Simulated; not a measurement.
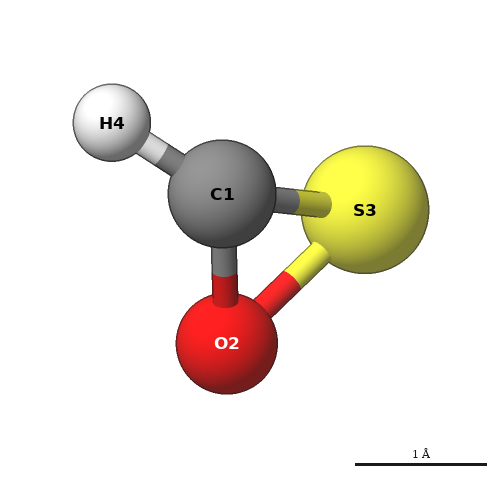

Simulated data, not a measurement (program: the program).

The view is orthographic, and the bar gives the scale. Charge 0, doublet. Geometry: atoms displaced at random (about 0.1 Å) from a stationary point of GFN2-xTB.

Reconstruct the coordinates (Å) as seen: x to the right, y up, z towards the viewer, origin at the mean of the atomic positions.

```xyz
4
CHOS
C   -0.07   0.18   0.43
O   -0.04  -0.96  -0.28
S    1.02   0.06  -0.75
H   -0.91   0.72   0.60
```

The CCSD(T)/def2-TZVPP run behind this (4 atoms in its input) took 65 s of wall time on 4 threads (processor not recorded). The program was a development build.
